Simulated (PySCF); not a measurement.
```yaml
atoms:
  - { symbol: C, position_ang: [1.2119, 1.6969, 0.8788] }
  - { symbol: Si, position_ang: [0.6428, 0.0573, 0.2017] }
  - { symbol: C, position_ang: [2.1425, -0.9896, -0.2657] }
  - { symbol: Cl, position_ang: [2.9428, -0.1816, -1.6587] }
  - { symbol: C, position_ang: [-0.6047, 0.1535, -1.2199] }
  - { symbol: C, position_ang: [-2.0178, 0.0833, -0.5981] }
  - { symbol: Si, position_ang: [-1.8843, -1.0342, 0.9274] }
  - { symbol: O, position_ang: [-0.2744, -0.7862, 1.3392] }
  - { symbol: H, position_ang: [1.8974, 2.1823, 0.1673] }
  - { symbol: H, position_ang: [0.3615, 2.3716, 1.0603] }
  - { symbol: H, position_ang: [1.7461, 1.5574, 1.8318] }
  - { symbol: H, position_ang: [1.8597, -2.0044, -0.5811] }
  - { symbol: H, position_ang: [2.8815, -1.0756, 0.5440] }
  - { symbol: H, position_ang: [-0.4725, 1.0385, -1.8618] }
  - { symbol: H, position_ang: [-0.4274, -0.7226, -1.8686] }
  - { symbol: H, position_ang: [-2.3313, 1.0829, -0.2496] }
  - { symbol: H, position_ang: [-2.7808, -0.2451, -1.3220] }
  - { symbol: H, position_ang: [-2.1226, -2.4785, 0.6207] }
  - { symbol: H, position_ang: [-2.7792, -0.6338, 2.0526] }
```

Geometry: PBE0-D3(BJ)/def2-SVP.

All numbers below come from PySCF 2.14.0, PBE0/pcSseg-1, SCF density, gas phase, non-relativistic.

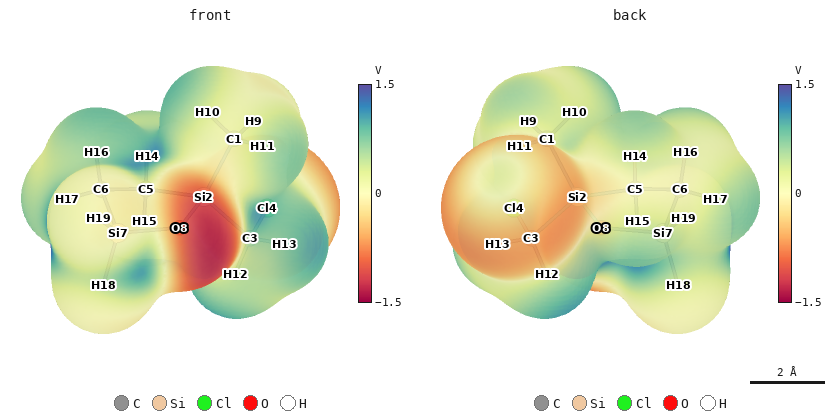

C₄H₁₁ClOSi₂. The molecular electrostatic potential painted on the density surface at 0.002 e/bohr³, seen from the front and from behind; the colour scale runs from red (negative) to blue (positive).

Question: Where is the surface potential most negative and most positive?

Answer: The most negative region (about −1.3 V) lies over O8, the most positive (about +1.4 V) over Si7. Cl4 shows a σ-hole: about +0.2 V at the tip opposite its bond, against about −0.4 V on its flanks. O8 is a likely acceptor of a hydrogen bond.

Question: What dipole moment does the calculation give?

Answer: Its dipole moment is 1.25 D.

Timing: the PBE0/pcSseg-1 NMR shielding run behind this (19 atoms in its input) needed 85 s (wall time) on one thread of Arm Neoverse N1, with a peak memory of 0.99 GiB. The host was shared with other jobs.
